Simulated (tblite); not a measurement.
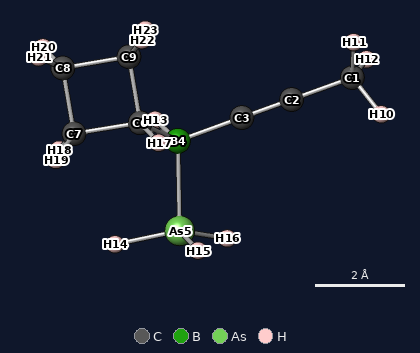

Figure 1. The starting structure (ball-and-stick view, seen at a tilt; atoms are numbered from 1 in the order of the input). Bond lengths as drawn: As–B 2.05 Å, As–H 1.55 to 1.57 Å, B–C 1.55 to 1.62 Å, B–H 1.21 Å, C–C 1.20 to 1.53 Å and C–H 1.10 to 1.12 Å.

**C7H14AsB: geometry relaxation**

- system: C7H14AsB
- method: GFN2-xTB geometry optimisation, gas phase (tblite 0.8.0)

It belongs to a series of runs on one base structure; here: H on B replaced by cBu.

### The program's output
```
step      E/eV     max force
  0    -695.78713    2.271
  1    -696.05973    1.837
  2    -696.48535    2.393
  3    -696.54375    6.352
  4    -696.84037    1.109
  5    -696.95816    1.169
  6    -697.03597    1.137
  7    -697.08824    0.674
  8    -697.13699    0.642
  9    -697.18407    0.695
 10    -697.22776    0.763
 11    -697.26463    0.405
 12    -697.28793    0.315
 13    -697.30406    0.332
 14    -697.31727    0.341
 15    -697.32848    0.240
 16    -697.34056    0.236
 17    -697.35532    0.298
 18    -697.36762    0.271
 19    -697.37687    0.228
 20    -697.38658    0.213
 21    -697.39297    0.246
 22    -697.39910    0.215
 23    -697.40269    0.138
 24    -697.40533    0.136
 25    -697.40787    0.167
 26    -697.41047    0.152
 27    -697.41251    0.094
 28    -697.41393    0.080
 29    -697.41517    0.086
 30    -697.41662    0.105
 31    -697.41841    0.106
 32    -697.41988    0.086
 33    -697.42111    0.077
 34    -697.42223    0.079
 35    -697.42329    0.073
 36    -697.42429    0.088
 37    -697.42511    0.073
 38    -697.42575    0.051
 39    -697.42631    0.050
 40    -697.42687    0.063
 41    -697.42745    0.071
 42    -697.42795    0.048
 43    -697.42834    0.050
 44    -697.42869    0.056
 45    -697.42911    0.067
 46    -697.42966    0.073
 47    -697.43030    0.049
 48    -697.43098    0.052
 49    -697.43169    0.059
 50    -697.43248    0.089
 51    -697.43331    0.079
 52    -697.43394    0.050
 53    -697.43437    0.042
 54    -697.43473    0.052
 55    -697.43517    0.065
 56    -697.43573    0.061
 57    -697.43635    0.068
 58    -697.43687    0.049
 59    -697.43732    0.060
 60    -697.43780    0.056
 61    -697.43841    0.058
 62    -697.43913    0.070
 63    -697.43991    0.068
 64    -697.44067    0.067
 65    -697.44132    0.067
 66    -697.44180    0.051
 67    -697.44216    0.041
 68    -697.44245    0.041
 69    -697.44270    0.034
 70    -697.44291    0.035
 71    -697.44308    0.028
 72    -697.44323    0.032
 73    -697.44336    0.025
 74    -697.44349    0.021
 75    -697.44362    0.036
 76    -697.44379    0.045
 77    -697.44403    0.051
 78    -697.44428    0.031
 79    -697.44449    0.029
 80    -697.44466    0.036
 81    -697.44486    0.044
 82    -697.44513    0.042
 83    -697.44541    0.036
 84    -697.44566    0.032
 85    -697.44585    0.032
 86    -697.44605    0.032
 87    -697.44630    0.038
 88    -697.44658    0.043
 89    -697.44684    0.039
 90    -697.44710    0.030
 91    -697.44739    0.039
 92    -697.44783    0.054
 93    -697.44854    0.078
 94    -697.44956    0.098
 95    -697.45077    0.099
 96    -697.45204    0.082
 97    -697.45334    0.092
 98    -697.45462    0.088
 99    -697.45542    0.089
100    -697.45577    0.180
101    -697.45704    0.053
102    -697.45743    0.041
103    -697.45793    0.036
104    -697.45833    0.038
105    -697.45866    0.049
106    -697.45883    0.154
107    -697.45904    0.061
108    -697.45915    0.047
109    -697.45932    0.020
110    -697.45944    0.024
111    -697.45963    0.031
112    -697.45980    0.031
113    -697.45998    0.036
114    -697.46017    0.036
115    -697.46044    0.040
116    -697.46081    0.053
117    -697.46128    0.053
118    -697.46176    0.056
119    -697.46218    0.065
120    -697.46256    0.036
121    -697.46290    0.032
122    -697.46314    0.027
123    -697.46333    0.041
124    -697.46348    0.025
125    -697.46363    0.024
126    -697.46380    0.025
127    -697.46398    0.030
128    -697.46423    0.032
129    -697.46457    0.043
130    -697.46497    0.047
131    -697.46537    0.045
132    -697.46572    0.039
133    -697.46602    0.033
134    -697.46627    0.028
135    -697.46649    0.037
136    -697.46672    0.044
137    -697.46698    0.042
138    -697.46721    0.035
139    -697.46740    0.025
140    -697.46756    0.039
141    -697.46773    0.040
142    -697.46788    0.027
143    -697.46799    0.016
144    -697.46805    0.016
145    -697.46810    0.020
146    -697.46815    0.018
147    -697.46819    0.013
148    -697.46824    0.013
149    -697.46827    0.016
150    -697.46831    0.017
151    -697.46836    0.015
152    -697.46841    0.016
153    -697.46848    0.023
154    -697.46857    0.030
155    -697.46871    0.033
156    -697.46889    0.037
157    -697.46913    0.034
158    -697.46942    0.042
159    -697.46978    0.060
160    -697.47015    0.039
161    -697.47058    0.058
162    -697.47102    0.054
163    -697.47159    0.075
164    -697.47210    0.077
165    -697.47257    0.048
166    -697.47284    0.025
167    -697.47298    0.030
168    -697.47308    0.033
169    -697.47316    0.025
170    -697.47321    0.021
171    -697.47325    0.020
172    -697.47328    0.017
173    -697.47330    0.017
174    -697.47332    0.011
175    -697.47334    0.009
```

### Trajectory as extended XYZ (Å, eV, eV/Å), 5 of the 176 frames kept, from step=0 to step=175
```
23
Properties=species:S:1:pos:R:3:forces:R:3 step=0 energy=-695.78713
C     3.0679   -1.0885   -2.4603   -0.5110  -0.0670  -0.0620
C     2.1695   -0.6294   -1.3958    0.4030  -0.1640  -0.2920
C     1.4539   -0.2652   -0.4988    0.3140   0.2610  -0.2520
B     0.5055    0.2233    0.6217    0.0680  -0.7090   0.1290
As    1.1395    2.0543    1.2886   -0.6900  -1.9830  -0.8660
C    -1.0195    0.3194    0.0781    0.6060   0.5860  -0.1980
C    -2.0649    0.5381    1.1665   -0.4580   0.7200   0.5640
C    -2.7047   -0.7922    0.8179   -0.9530  -0.6400   0.1980
C    -1.6537   -1.0272   -0.2616   -0.3310  -0.4150  -0.7160
H     3.6001   -0.2168   -2.8756   -0.1070  -0.4370   0.0720
H     2.4539   -1.5676   -3.2594    0.5470   0.2980   0.4730
H     3.7840   -1.8211   -2.0529   -0.2320   0.3030  -0.2610
H     0.5624   -0.5559    1.5463    0.0860   0.1850   0.1530
H     0.3095    2.2272    2.5888    0.9650   0.8630  -0.7050
H     0.7318    2.9738    0.0774    0.7280   0.1380   1.4280
H     2.6694    1.8042    1.4829   -1.0350   1.1500   0.1690
H    -1.1200    1.0583   -0.7449    0.0400  -0.2890   0.2180
H    -1.6674    0.5339    2.2089   -0.2230   0.4190  -0.6020
H    -2.7316    1.4014    0.9562    0.3820  -0.3030   0.5370
H    -2.6378   -1.5368    1.6457   -0.5180   0.5030  -0.6570
H    -3.7367   -0.6710    0.3976    0.7030  -0.4510   0.6610
H    -2.0975   -1.0306   -1.2835    0.5360  -0.4890   0.6160
H    -1.0181   -1.9048   -0.0336   -0.3200   0.5210  -0.6080
23
Properties=species:S:1:pos:R:3:forces:R:3 step=44 energy=-697.42869
C     3.1566   -1.1137   -2.5569    0.0020   0.0030   0.0130
C     2.2163   -0.8450   -1.4923    0.0030   0.0000   0.0230
C     1.4393   -0.6347   -0.5891   -0.0030  -0.0120  -0.0050
B     0.3919   -0.4488    0.4682   -0.0270  -0.0080  -0.0170
As    1.1909    2.3238    1.6000   -0.0070   0.0060  -0.0400
C    -1.0385    0.0486    0.0146   -0.0060  -0.0120   0.0010
C    -2.0472    0.4381    1.1166    0.0060   0.0030  -0.0010
C    -2.8520   -0.8404    0.8430    0.0090  -0.0080  -0.0140
C    -1.9498   -1.1592   -0.3556    0.0170   0.0000  -0.0120
H     3.6253   -0.1836   -2.8791   -0.0020   0.0020   0.0070
H     2.6405   -1.5563   -3.4099   -0.0060   0.0120   0.0170
H     3.9310   -1.8004   -2.2139    0.0140   0.0040  -0.0100
H     0.5768   -0.8188    1.5685    0.0230  -0.0250  -0.0440
H     0.7903    3.3113    2.6556   -0.0080   0.0180   0.0070
H     1.1001    3.4171    0.5807   -0.0050  -0.0200   0.0130
H     2.6212    2.6978    1.8378   -0.0150  -0.0150  -0.0080
H    -0.9903    0.7819   -0.7952    0.0010  -0.0170   0.0180
H    -1.6218    0.5125    2.1183    0.0000   0.0040   0.0100
H    -2.5988    1.3531    0.9040    0.0030   0.0040  -0.0090
H    -2.7871   -1.5780    1.6405    0.0070   0.0090   0.0080
H    -3.9022   -0.6858    0.5993    0.0040   0.0100   0.0060
H    -2.4391   -1.0615   -1.3231   -0.0050   0.0450   0.0120
H    -1.4585   -2.1308   -0.3219   -0.0030  -0.0040   0.0240
23
Properties=species:S:1:pos:R:3:forces:R:3 step=88 energy=-697.44658
C     3.2504   -1.0456   -2.5161    0.0000   0.0020   0.0090
C     2.2871   -0.8591   -1.4556   -0.0220  -0.0010  -0.0100
C     1.4617   -0.7050   -0.5845   -0.0130  -0.0070  -0.0140
B     0.3815   -0.5752    0.4455    0.0150  -0.0030  -0.0010
As    1.0068    2.2724    1.5774    0.0370  -0.0150  -0.0150
C    -1.0233    0.0045    0.0087    0.0230  -0.0140  -0.0100
C    -1.9697    0.4522    1.1431    0.0180   0.0140  -0.0010
C    -2.8459   -0.7837    0.9065   -0.0080  -0.0030   0.0030
C    -2.0417   -1.1143   -0.3554    0.0060  -0.0020  -0.0040
H     3.6753   -0.0821   -2.7978    0.0070   0.0030  -0.0080
H     2.7547   -1.4765   -3.3870    0.0170   0.0100  -0.0010
H     4.0554   -1.7092   -2.1996   -0.0020   0.0040   0.0140
H     0.5468   -1.0053    1.5259   -0.0060  -0.0080  -0.0080
H     0.7919    3.4060    2.5378    0.0000   0.0210   0.0040
H     0.9613    3.2544    0.4508   -0.0170  -0.0090  -0.0040
H     2.4803    2.5036    1.6817    0.0030  -0.0050   0.0020
H    -0.9313    0.7443   -0.7912   -0.0010   0.0010   0.0050
H    -1.5091    0.5108    2.1302   -0.0080   0.0130   0.0280
H    -2.4754    1.3945    0.9353   -0.0290   0.0070   0.0020
H    -2.7432   -1.5344    1.6869   -0.0060  -0.0130   0.0090
H    -3.9044   -0.5859    0.7494   -0.0260  -0.0030  -0.0070
H    -2.5817   -0.9176   -1.2797    0.0080   0.0110  -0.0040
H    -1.6322   -2.1221   -0.4025    0.0030  -0.0020   0.0110
23
Properties=species:S:1:pos:R:3:forces:R:3 step=131 energy=-697.46537
C     3.3548   -0.8651   -2.3875    0.0100   0.0070  -0.0100
C     2.3080   -0.7856   -1.3956    0.0170  -0.0130  -0.0380
C     1.4246   -0.7287   -0.5715    0.0060  -0.0020   0.0150
B     0.3022   -0.6967    0.4183   -0.0120   0.0170   0.0200
As    1.1532    2.0671    1.5394   -0.0040  -0.0190   0.0090
C    -1.0616   -0.0088    0.0210   -0.0110  -0.0100  -0.0110
C    -1.9560    0.4659    1.1884    0.0020   0.0060  -0.0040
C    -2.8841   -0.7355    0.9701   -0.0120  -0.0110  -0.0170
C    -2.1464   -1.0658   -0.3325   -0.0070  -0.0020  -0.0120
H     3.7299    0.1348   -2.6075    0.0110  -0.0070  -0.0010
H     2.9584   -1.2971   -3.3073    0.0010   0.0070   0.0090
H     4.1767   -1.4852   -2.0289    0.0090   0.0100  -0.0030
H     0.3974   -1.2742    1.4337    0.0250  -0.0100   0.0360
H     0.9835    3.3924    2.2314   -0.0090  -0.0060  -0.0140
H     0.7423    2.7059    0.2543    0.0110   0.0180   0.0190
H     2.5720    2.4361    1.2522    0.0190  -0.0030  -0.0180
H    -0.9403    0.7419   -0.7650   -0.0230  -0.0090   0.0080
H    -1.4698    0.5096    2.1645    0.0150   0.0020   0.0070
H    -2.4360    1.4247    0.9946   -0.0230   0.0070  -0.0020
H    -2.7740   -1.5063    1.7301    0.0150   0.0050   0.0010
H    -3.9420   -0.5019    0.8636   -0.0180   0.0060  -0.0010
H    -2.7116   -0.8109   -1.2272    0.0020   0.0010  -0.0020
H    -1.7860   -2.0893   -0.4287   -0.0240   0.0070   0.0100
23
Properties=species:S:1:pos:R:3:forces:R:3 step=175 energy=-697.47334
C     3.4358   -0.7073   -2.2888   -0.0030   0.0020  -0.0010
C     2.3261   -0.7092   -1.3631    0.0010  -0.0040  -0.0040
C     1.3959   -0.7142   -0.5890    0.0000   0.0010   0.0010
B     0.2419   -0.7364    0.3689    0.0020   0.0030   0.0050
As    1.2439    1.9340    1.4292   -0.0010   0.0010  -0.0020
C    -1.1360   -0.0718   -0.0296    0.0010  -0.0030  -0.0030
C    -1.9750    0.4875    1.1443   -0.0010  -0.0010  -0.0020
C    -2.9356   -0.7026    1.0304    0.0010  -0.0040   0.0000
C    -2.2581   -1.1189   -0.2800   -0.0020   0.0020   0.0000
H     3.7721    0.3161   -2.4573    0.0030   0.0000   0.0000
H     3.1226   -1.1307   -3.2436   -0.0030   0.0000   0.0030
H     4.2658   -1.2938   -1.8938   -0.0010   0.0030  -0.0030
H     0.3409   -1.3259    1.3792   -0.0010   0.0000   0.0010
H     1.2888    3.2431    2.1720    0.0020   0.0050   0.0020
H     0.7357    2.6632    0.2300   -0.0010  -0.0070   0.0060
H     2.6418    2.1779    0.9621    0.0000  -0.0050   0.0010
H    -1.0383    0.6338   -0.8587    0.0030   0.0020   0.0000
H    -1.4474    0.5752    2.0965   -0.0010   0.0040  -0.0010
H    -2.4449    1.4436    0.9153   -0.0010   0.0020  -0.0040
H    -2.8047   -1.4328    1.8261    0.0000  -0.0010   0.0040
H    -3.9931   -0.4523    0.9573    0.0030  -0.0010  -0.0030
H    -2.8530   -0.8960   -1.1640    0.0010  -0.0020  -0.0020
H    -1.9300   -2.1558   -0.3335   -0.0010   0.0030   0.0020
```

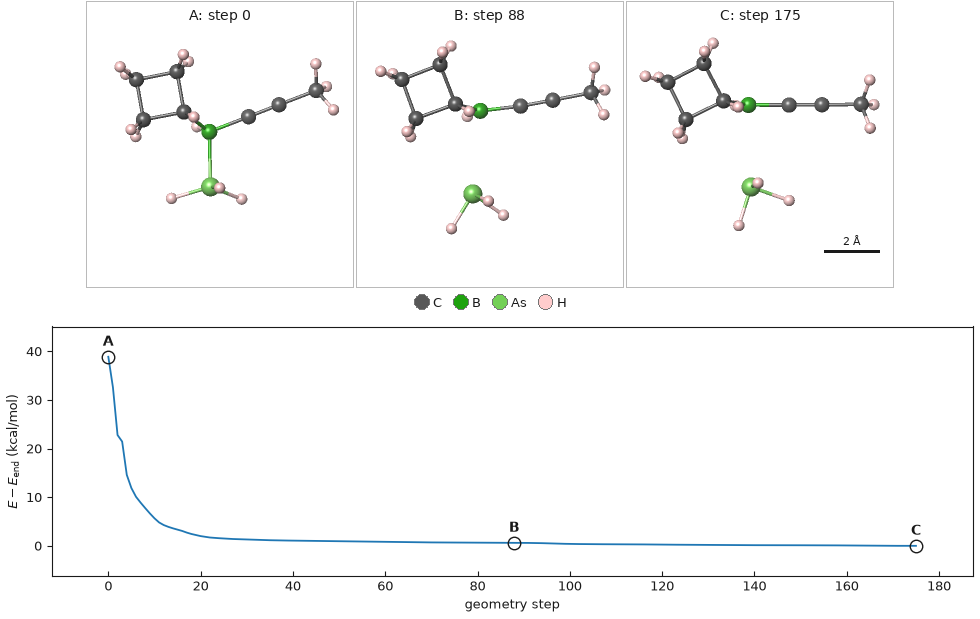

Figure 2. Frames of the relaxation (ball-and-stick view, seen on its broad side) above the curves, on which the letters mark them (steps are counted from 0).

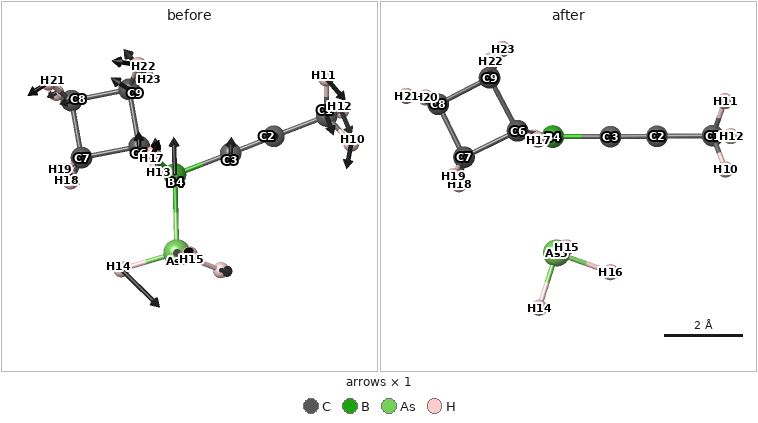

Figure 3. Before (left) and after (right) the relaxation, at one scale (ball-and-stick view, seen on its broad side). The black arrows give the displacements, at true length. The atom that moves furthest after the best rigid fit is H14 (1.48 Å). Largest moves by element: H 1.48 Å, B 1.03 Å, C 0.61 Å, As 0.21 Å. Among the contacts that change: B4–As5 2.049 → 3.043 Å, As5–H15 1.574 → 1.493 Å, As5–H16 1.562 → 1.494 Å, C3–B4 1.547 → 1.500 Å. Bonds break: B4–As5 (2.05 → 3.04 Å). Among the angles that change: H14–As5–H15 116.2° → 89.0°, C3–B4–H13 108.7° → 119.5°, C6–B4–H13 109.8° → 120.1°. After 175 geometry steps the energy has fallen by 38.9 kcal/mol. The largest force component goes from 2 to 0.007 eV/Å. (Atoms are counted from 1 in the order of the input.)

This output came from the following input.

### The input
```
{"job": {"kind": "relax", "xc": "GFN2-xTB", "basis": "xTB"}, "charge": 0, "multiplicity": 1}
C      3.067900    -1.088500    -2.460300
C      2.169500    -0.629400    -1.395800
C      1.453900    -0.265200    -0.498800
B      0.505500     0.223300     0.621700
As     1.139500     2.054300     1.288600
C     -1.019500     0.319400     0.078100
C     -2.064900     0.538100     1.166500
C     -2.704700    -0.792200     0.817900
C     -1.653700    -1.027200    -0.261600
H      3.600100    -0.216800    -2.875600
H      2.453900    -1.567600    -3.259400
H      3.784000    -1.821100    -2.052900
H      0.562400    -0.555900     1.546300
H      0.309500     2.227200     2.588800
H      0.731800     2.973800     0.077400
H      2.669400     1.804200     1.482900
H     -1.120000     1.058300    -0.744900
H     -1.667400     0.533900     2.208900
H     -2.731600     1.401400     0.956200
H     -2.637800    -1.536800     1.645700
H     -3.736700    -0.671000     0.397600
H     -2.097500    -1.030600    -1.283500
H     -1.018100    -1.904800    -0.033600
```

The first line tells a small driver script what to run in tblite; the rest is the geometry in Å.

Launched with:
```bash
OMP_NUM_THREADS=1 python <driver script> task.json out
```

### Key numbers

```json
{"quantity": "outcome", "value": "converged"}
{"quantity": "total energy", "value": "−697.4733 eV"}
{"quantity": "hardware", "value": "1 CPU thread, shared host"}
{"quantity": "wall time", "value": "1.7 s"}
{"quantity": "peak memory", "value": "0.18 GiB"}
```

Hardware: one thread of Arm Neoverse V1. The machine was shared with other jobs.
